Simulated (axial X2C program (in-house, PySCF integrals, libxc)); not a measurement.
TsS⁻: relativistic diatomic calculation

TsS⁻, single determinant with Ω = 2 (not the lowest found). The distance is the PBE0 minimum at charge −1. Computed at this level: expectation values, HF and Kohn-Sham, two-component X2C with atomic mean-field Coulomb and Gaunt terms, Ts dyall-acv3z, S dyall-av3z (cores contracted) (axial X2C program (in-house, PySCF integrals, libxc)).

### The input
```
{"zs": [117, 16], "q": -1, "bas": ["dyall-acv3z", "dyall-av3z"], "r0": 2.68, "levels": ["PBE0", "HF", "BP86", "LDA", "PBE"], "nst": 3}
```

The line is the task of a batch: nuclear charges, charge, bases, the levels to run, a first guess of the distance and further settings. This report covers the levels named above. The log is that of the reference distance.

The run was one of a batch that the task file lists, launched with:
```bash
python <driver script> task.json out
```

### The program's output
```
two-component X2C + atomic mean field  PBE0
basis functions 260  fitting functions 1274  grid points 5085
iter        total energy     max residual
   1     -53808.239139406     1.24e+01
   2     -53808.630568132     3.37e-03
   3     -53808.630031262     5.35e-03
   4     -53808.631028539     1.30e-03
   5     -53808.631088526     7.82e-04
   6     -53808.631120953     1.02e-04
   7     -53808.631121551     4.32e-05
   8     -53808.631121662     1.93e-05
   9     -53808.631121726     1.60e-05
  10     -53808.631121753     2.27e-06
  11     -53808.631121754     1.58e-06
converged
one-electron -72602.45595113  Coulomb 19321.13125974  exact exchange -200.22537644  xc functional -620.72909075  nuclear repulsion 367.03213740  atomic mean-field constant -73.38410057
```

### Expectation values by level of theory

| quantity | PBE0 | HF | BP86 | LDA | PBE |
| --- | --- | --- | --- | --- | --- |
| effective field for an electron dipole moment (GV/cm) | 323 | 305 | 267 | 258 | 267 |
| field gradient at the first nucleus (a.u.) | 21.6 | 38.6 | 18.2 | 17.1 | 18.9 |
| field gradient at the second nucleus (a.u.) | 0.522 | −0.735 | 0.682 | 0.657 | 0.706 |
| A∥/gI, first nucleus (MHz) | 3740 | 3220 | 3880 | 3890 | 3830 |
| A∥/gI, second nucleus (MHz) | 168 | 223 | 155 | 164 | 150 |

Each column comes from one determinant with 2 or more unpaired spinors, which can mix states, in a basis with contracted cores. The levels disagree widely: the field gradient at the first nucleus runs from 17.1 to 38.6 a.u. and the field gradient at the second nucleus runs from −0.735 to 0.706 a.u. They may not all have settled in the same state, and these values aren't reliable properties of the molecule.

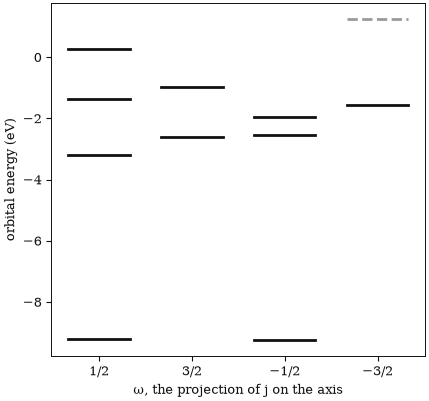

**Figure 1.** Orbital energies (PBE0) near the frontier at 2.70 Å, filled (solid) and empty (dashed). The highest filled spinor (1/2; 47 % Ts p, 23 % S p) lies at 0.25 eV, the lowest empty one (−3/2; 48 % S p, 38 % Ts p) at 1.24 eV. A filled level above zero is held only by the finite basis .

### Summary

- outcome: converged; the levels of theory disagree widely; a filled level lies above zero
- hardware: 1 thread of Arm Neoverse N1, 16 GiB of memory available, shared host
- wall time: 11 s
- peak memory: 0.57 GiB

### Notes

The highest filled level (PBE0, up to 0.25 eV) lies above zero. That is common for anions, where the functional's self-interaction leaves the outer electrons unbound; only the finite basis holds them, so such levels depend on it.
